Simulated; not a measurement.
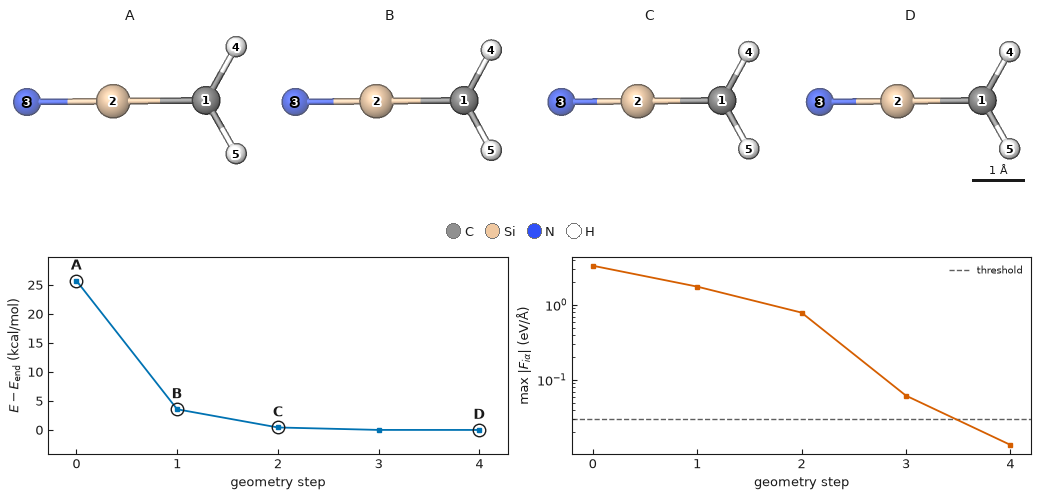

Frames of a relaxation of CH2NSi (multiplicity 2), marked on the history of the run. Style: ball-and-stick. Shown at a tilt.

Computed with UKS PBE-D4/def2-SVP. Settings: force threshold 0.03 eV/Å; at most 250 steps.

**What happens along the run?**

The largest move after the best rigid fit is that of N3, 0.27 Å. Largest moves by element: N 0.27 Å, H 0.17 Å, Si 0.09 Å, C 0.08 Å. Some distances before and after: Si2–N3 1.793 → 1.617 Å, C1–Si2 1.933 → 1.764 Å, C1–H4 1.213 → 1.102 Å. Over 4 geometry steps the energy falls by 25.7 kcal/mol. Largest force component: 3.3 eV/Å at the start, 0.014 eV/Å at the end. From step 0 to 1: N3 moves most (0.17 Å), energy −22.2 kcal/mol. From step 1 to 2: N3 moves most (0.12 Å), energy −3.13 kcal/mol. From step 2 to 4: N3 moves most (0.03 Å), energy −0.43 kcal/mol.

```tsv
step	E − E(0), kcal/mol	largest force component, eV/Å
0	0.00	3.3298
1	-22.17	1.7542
2	-25.31	0.7899
3	-25.73	0.0618
4	-25.73	0.0137
```

Time and hardware: the run behind this (5 atoms in its input) took 5.5 s of wall time on 2 threads of AMD EPYC 7B13. Launch command: `dft run in.yaml --threads 2 --pin off --events-out ev --progress --plain --max-ram 4352MiB`. The host was shared, so the time is rough. The program was a development build.
